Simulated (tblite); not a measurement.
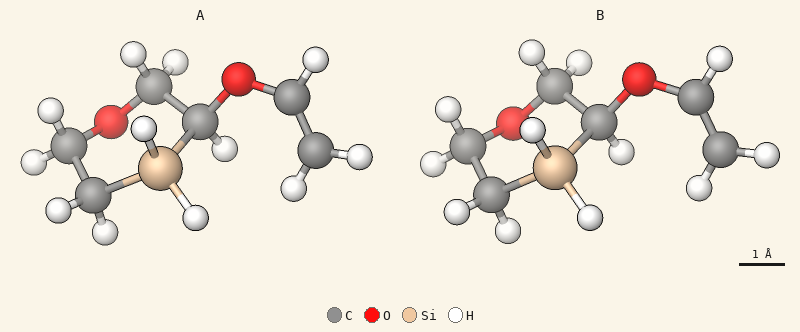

Two geometries of C$_{6}$H$_{12}$O$_{2}$Si, drawn at one scale. One is the start of a relaxation, the other its converged end. The picture is a ball-and-stick view, seen at a tilt.

Theory: GFN2-xTB geometry optimisation, gas phase in tblite. 

Q: Which one is relaxed?

A: Structure A is the relaxed one. Over 81 geometry steps the energy falls by 16.0 kJ/mol. The largest move after the best rigid fit is that of an H atom, 0.27 Å. By element the largest moves are H 0.27 Å, C 0.16 Å, Si 0.13 Å, O 0.08 Å. Some distances before and after: C–O 1.383 → 1.348 Å, C–O 1.437 → 1.403 Å, H–Si 1.495 → 1.466 Å, C–H 1.097 → 1.073 Å. Among the angles between lasting bonds that change: O–C–Si 116.5° → 112.3°, C–Si–H 111.3° → 107.4°, Si–C–H 108.6° → 112.4°. The run took 1.1 s on 1 thread of Arm Neoverse N1 (shared host).
